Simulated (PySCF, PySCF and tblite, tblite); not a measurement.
# 1,2-phenylenebisphosphine (C6H8P2): a path driven as pyramidal inversion, and NMR exchange

Aim: the barrier and rate of pyramidal inversion in 1,2-phenylenebisphosphine (C6H8P2) (`Pc1ccccc1P`), and what it does to NMR lines.

Programs: PySCF 2.14.0 with density-fitted response routines of our own, and tblite 0.8.0. All values are computed, except where a source is named. Atoms count from 0 throughout.

### 1 The molecule as given

16 atoms, charge 0, multiplicity 1; geometry from: force field or distance geometry start.

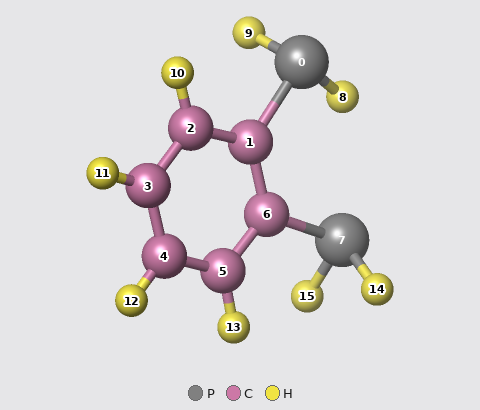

The starting geometry (phosphorus grey, carbon pink, hydrogen yellow), atoms numbered.

### 2 GFN2-xTB relaxation, start minimum

What the job is given:

```
{"job": {"xc": "GFN2-xTB", "basis": "xTB", "kind": "relax"}, "charge": 0, "multiplicity": 1}
P     -1.748000    -1.827100     1.020900
C     -0.370400    -0.782400     0.424300
C      0.924600    -1.374600     0.472400
C      2.040900    -0.658400     0.035200
C      1.906000     0.633600    -0.415700
C      0.641200     1.231100    -0.467500
C     -0.502400     0.539300    -0.044800
P     -2.099000     1.426800    -0.139900
H     -2.809000    -1.018300     0.542400
H     -1.784000    -2.737400    -0.054900
H      1.046200    -2.389700     0.832500
H      3.017900    -1.137800     0.082000
H      2.776900     1.190300    -0.744000
H      0.576900     2.252200    -0.836700
H     -1.746300     2.557600     0.633400
H     -1.879100     2.103700    -1.351200
```

Command:

```bash
$ OMP_NUM_THREADS=1 python ens_run.py task.json out
```

The driver reads the study from task.json and runs its stages one after another.

Output:

```text
step      E/eV     max force
  0    -596.47435    1.154
  1    -596.51932    0.616
  2    -596.53788    0.329
  3    -596.55531    0.273
  4    -596.56367    0.234
  5    -596.57211    0.189
  6    -596.57485    0.103
  7    -596.57690    0.099
  8    -596.57851    0.078
  9    -596.57980    0.091
 10    -596.58055    0.055
 11    -596.58110    0.056
 12    -596.58160    0.057
 13    -596.58197    0.044
 14    -596.58215    0.027
 15    -596.58227    0.030
 16    -596.58240    0.036
 17    -596.58261    0.040
 18    -596.58286    0.042
 19    -596.58312    0.042
 20    -596.58344    0.044
 21    -596.58392    0.070
 22    -596.58471    0.089
 23    -596.58589    0.107
 24    -596.58748    0.120
 25    -596.58973    0.142
 26    -596.59293    0.150
 27    -596.59823    0.226
 28    -596.60486    0.239
 29    -596.58283    1.002
 30    -596.61423    0.191
 31    -596.62004    0.198
 32    -596.63351    0.484
 33    -596.64436    0.187
 34    -596.65707    0.250
 35    -596.66529    0.382
 36    -596.67429    0.267
 37    -596.68103    0.247
 38    -596.69313    0.318
 39    -596.70015    0.212
 40    -596.70692    0.238
 41    -596.71312    0.192
 42    -596.71658    0.213
 43    -596.72059    0.125
 44    -596.72306    0.185
 45    -596.72555    0.142
 46    -596.72793    0.131
 47    -596.73056    0.112
 48    -596.73212    0.137
 49    -596.73341    0.116
 50    -596.73521    0.126
 51    -596.73760    0.128
 52    -596.73962    0.085
 53    -596.74080    0.081
 54    -596.74158    0.081
 55    -596.74240    0.069
 56    -596.74334    0.068
 57    -596.74415    0.061
 58    -596.74487    0.067
 59    -596.74566    0.080
 60    -596.74665    0.079
 61    -596.74785    0.102
 62    -596.74935    0.121
 63    -596.75154    0.152
 64    -596.75453    0.192
 65    -596.75730    0.164
 66    -596.75902    0.096
 67    -596.75990    0.086
 68    -596.76076    0.092
 69    -596.76221    0.122
 70    -596.76515    0.146
 71    -596.76915    0.154
 72    -596.77127    0.097
 73    -596.77231    0.141
 74    -596.77303    0.145
 75    -596.77431    0.090
 76    -596.77623    0.077
 77    -596.77782    0.088
 78    -596.77935    0.115
 79    -596.78060    0.103
 80    -596.78163    0.067
 81    -596.78239    0.066
 82    -596.78299    0.061
 83    -596.78343    0.042
 84    -596.78376    0.046
 85    -596.78407    0.041
 86    -596.78443    0.050
 87    -596.78482    0.045
 88    -596.78518    0.050
 89    -596.78557    0.045
 90    -596.78594    0.052
 91    -596.78632    0.052
 92    -596.78672    0.054
 93    -596.78719    0.051
 94    -596.78769    0.046
 95    -596.78811    0.046
 96    -596.78842    0.038
 97    -596.78864    0.043
 98    -596.78885    0.042
 99    -596.78906    0.035
100    -596.78926    0.034
101    -596.78945    0.031
102    -596.78965    0.034
103    -596.78987    0.035
104    -596.79007    0.030
105    -596.79024    0.028
106    -596.79035    0.018
107    -596.79043    0.024
108    -596.79050    0.020
109    -596.79055    0.017
110    -596.79058    0.012
111    -596.79060    0.010
112    -596.79061    0.010
113    -596.79062    0.006
114    -596.79062    0.004
115    -596.79063    0.004
116    -596.79063    0.004
117    -596.79063    0.003
118    -596.79063    0.003
119    -596.79063    0.003
120    -596.79064    0.002
```

Hardware: 1 thread of Arm Neoverse V2, shared host.

Gain 0.316 eV; displacement 0.59 Å root mean square.

### 3 Relaxed scan, inversion

What the job is given:

```
{"job": {"xc": "GFN2-xTB", "basis": "xTB", "coordinate": [["t", [9, 1, 8, 0], 0.3333333333333333], ["t", [1, 8, 9, 0], 0.3333333333333333], ["t", [8, 9, 1, 0], 0.3333333333333333]], "kind": "drive"}, "charge": 0, "multiplicity": 1}
P     -2.037679    -1.260433     0.788543
C     -0.392909    -0.642242     0.302971
C      0.812381    -1.312162     0.418615
C      1.977697    -0.690079    -0.004307
C      1.938805     0.589384    -0.532120
C      0.736498     1.274187    -0.628598
C     -0.426307     0.665612    -0.189838
P     -2.107951     1.368237    -0.225692
H     -2.388100    -1.707273    -0.485774
H     -1.614397    -2.533067     1.186056
H      0.842688    -2.312967     0.826730
H      2.920561    -1.211345     0.073353
H      2.851059     1.061255    -0.866603
H      0.707611     2.275381    -1.035921
H     -2.085695     1.824407     1.092450
H     -1.741861     2.620050    -0.731275
```

Output:

```text
point  coordinate     E/eV
  0     43.100     -596.62612
  1     32.100     -596.14154
  2     17.200     -595.49142
  3      0.200     -595.19342
  4    -17.500     -595.50261
  5    -32.000     -596.14043
  6    -43.000     -596.62168
  7    -51.400     -596.79116
```

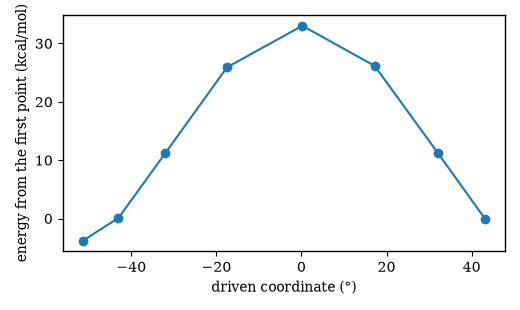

Energy along the scan.

### 4 Nudged elastic band, leg 1

The job, as its differences from that of step 3:

```diff
@@ -1,2 +1,2 @@
-{"job": {"xc": "GFN2-xTB", "basis": "xTB", "coordinate": [["t", [9, 1, 8, 0], 0.3333333333333333], ["t", [1, 8, 9, 0], 0.3333333333333333], ["t", [8, 9, 1, 0], 0.3333333333333333]], "kind": "drive"}, "charge": 0, "multiplicity": 1}
+{"job": {"xc": "GFN2-xTB", "basis": "xTB", "kind": "neb"}, "charge": 0, "multiplicity": 1}
 P     -2.037679    -1.260433     0.788543
```

Output:

```text
image   E - E0 / eV
  0       0.0000
  1       0.3361
  2       3.5850
  3       3.9605
  4       1.1816
  5       0.3207
  6      -0.0018
```

The run did not converge, so its numbers are no properties of the molecule.

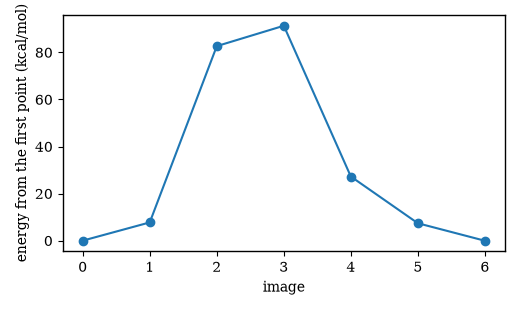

Energy along the band.

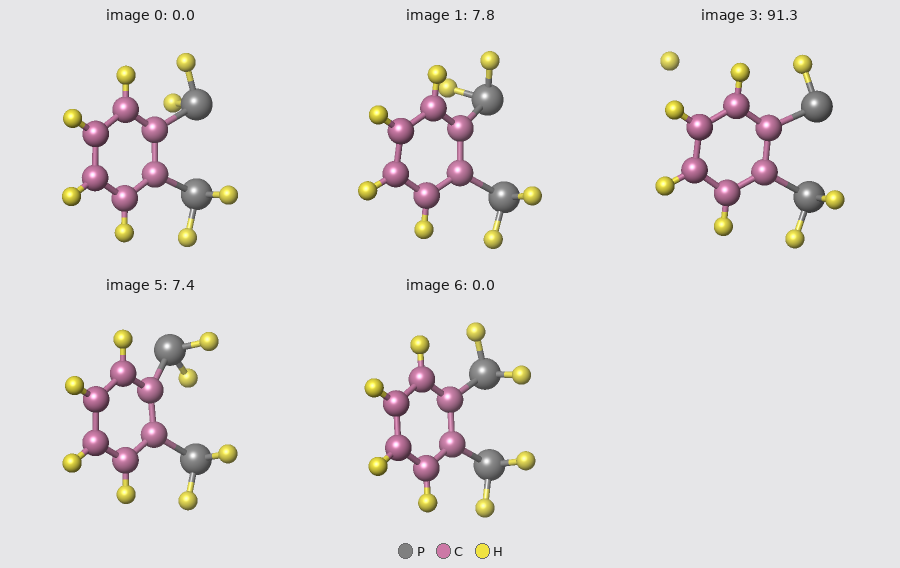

Images along the band, with energies in kcal/mol.

### 5 Saddle search, leg 1

What the job is given:

```
{"job": {"xc": "GFN2-xTB", "basis": "xTB", "kind": "saddle"}, "charge": 0, "multiplicity": 1}
P     -1.818313    -1.570379     0.577179
C     -0.342839    -0.704539     0.184285
C      0.898768    -1.318725     0.367097
C      2.053291    -0.635805     0.047209
C      1.990143     0.652694    -0.464634
C      0.761557     1.267621    -0.636736
C     -0.410871     0.611974    -0.301172
P     -2.062531     1.338107    -0.517619
H     -3.041833    -1.042975     0.378038
H     -1.686601    -2.812314     1.091396
H      0.939327    -2.330552     0.750402
H      3.011210    -1.113684     0.192164
H      2.896838     1.174829    -0.730065
H      0.708640     2.270060    -1.038971
H     -2.278632     1.576787     0.844559
H     -1.618156     2.636900    -0.743133
```

Output:

```text
step      E/eV     max force
  0    -595.19342   0.1053
  1    -595.19442   0.0373
  2    -595.19450   0.0052
  3    -595.19450   0.0024
lowest wavenumbers (cm-1): -973.7 117.4 165.8 167.3 199.3 231.6
```

Hardware: 1 thread of Arm Neoverse V2, shared host.

Point group C1; 1 imaginary mode, 974i cm⁻¹, carried by H8, H9, P0. Steps downhill from it reached both ends.

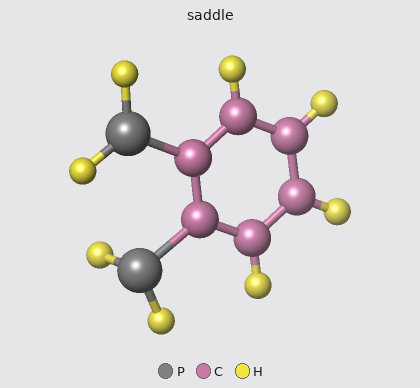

The saddle point.

### 6 Shieldings, start: PBE0/pcSseg-1

What the job is given:

```
{"job": {"kind": "nmr", "xc": "PBE0", "basis": "pcSseg-1", "pop": false}, "charge": 0, "multiplicity": 1}
P     -2.037679    -1.260433     0.788543
C     -0.392909    -0.642242     0.302971
C      0.812381    -1.312162     0.418615
C      1.977697    -0.690079    -0.004307
C      1.938805     0.589384    -0.532120
C      0.736498     1.274187    -0.628598
C     -0.426307     0.665612    -0.189838
P     -2.107951     1.368237    -0.225692
H     -2.388100    -1.707273    -0.485774
H     -1.614397    -2.533067     1.186056
H      0.842688    -2.312967     0.826730
H      2.920561    -1.211345     0.073353
H      2.851059     1.061255    -0.866603
H      0.707611     2.275381    -1.035921
H     -2.085695     1.824407     1.092450
H     -1.741861     2.620050    -0.731275
```

Output:

```text
coarse grid: 14728 points
cycle   1  E = -915.4500291396  dE =  1.330e+00  |g| = 3.191e-01  |ddm| = 4.108e+00
cycle   2  E = -915.4461074311  dE =  3.922e-03  |g| = 3.470e-01  |ddm| = 9.026e-01
cycle   3  E = -915.4789411682  dE = -3.283e-02  |g| = 4.121e-02  |ddm| = 4.867e-01
cycle   4  E = -915.4792777988  dE = -3.366e-04  |g| = 2.446e-02  |ddm| = 1.114e-01
cycle   5  E = -915.4794135910  dE = -1.358e-04  |g| = 9.107e-03  |ddm| = 3.788e-02
cycle   6  E = -915.4794361881  dE = -2.260e-05  |g| = 2.741e-03  |ddm| = 1.412e-02
cycle   7  E = -915.4794381899  dE = -2.002e-06  |g| = 2.568e-04  |ddm| = 4.411e-03
final grid: 134080 points
cycle   8  E = -915.5273630391  dE = -2.612e-05  |g| = 7.029e-03  |ddm| = 4.972e-02
cycle   9  E = -915.5273549097  dE =  8.129e-06  |g| = 8.887e-03  |ddm| = 2.043e-02
cycle  10  E = -915.5273765712  dE = -2.166e-05  |g| = 5.819e-04  |ddm| = 1.275e-02
cycle  11  E = -915.5273766229  dE = -5.172e-08  |g| = 3.802e-04  |ddm| = 1.223e-03
cycle  12  E = -915.5273766635  dE = -4.056e-08  |g| = 4.303e-05  |ddm| = 4.522e-04
cycle  13  E = -915.5273766641  dE = -5.514e-10  |g| = 1.415e-05  |ddm| = 1.292e-04
converged SCF energy = -915.5273766641

GIAO shielding tensors (ppm)
atom      isotropic    diamagn.    paramagn.     s11        s22        s33       span
  0 P      480.072     965.460    -485.388    402.726    456.276    581.214    178.489
  1 C       44.262     263.905    -219.643    -61.306     27.742    166.351    227.657
  2 C       49.062     252.155    -203.093    -57.686     44.633    160.240    217.926
  3 C       52.667     254.513    -201.847    -57.117     38.925    176.191    233.308
  4 C       52.668     254.509    -201.842    -57.104     38.924    176.183    233.288
  5 C       49.066     252.155    -203.089    -57.677     44.660    160.216    217.894
  6 C       44.286     263.900    -219.614    -61.242     27.715    166.386    227.627
  7 P      480.167     965.462    -485.294    402.830    456.407    581.265    178.434
  8 H       27.356      28.008      -0.651     23.151     25.453     33.465     10.314
  9 H       27.827      29.198      -1.371     22.774     26.345     34.362     11.588
 10 H       24.010      32.763      -8.753     19.872     23.469     28.690      8.818
 11 H       24.292      30.542      -6.250     20.968     24.911     26.998      6.030
 12 H       24.293      30.541      -6.248     20.969     24.912     26.999      6.030
 13 H       24.010      32.763      -8.752     19.871     23.471     28.689      8.818
 14 H       27.354      28.007      -0.653     23.147     25.449     33.465     10.318
 15 H       27.829      29.197      -1.368     22.771     26.351     34.364     11.593
```

Run time: 24 s. Hardware: 1 thread of Arm Neoverse V2, shared host; peak memory 0.86 GiB.

Key values: HOMO -6.49 eV, LUMO -0.79 eV; dipole 1.59 D.

(Part 1 of 2 ends here.)
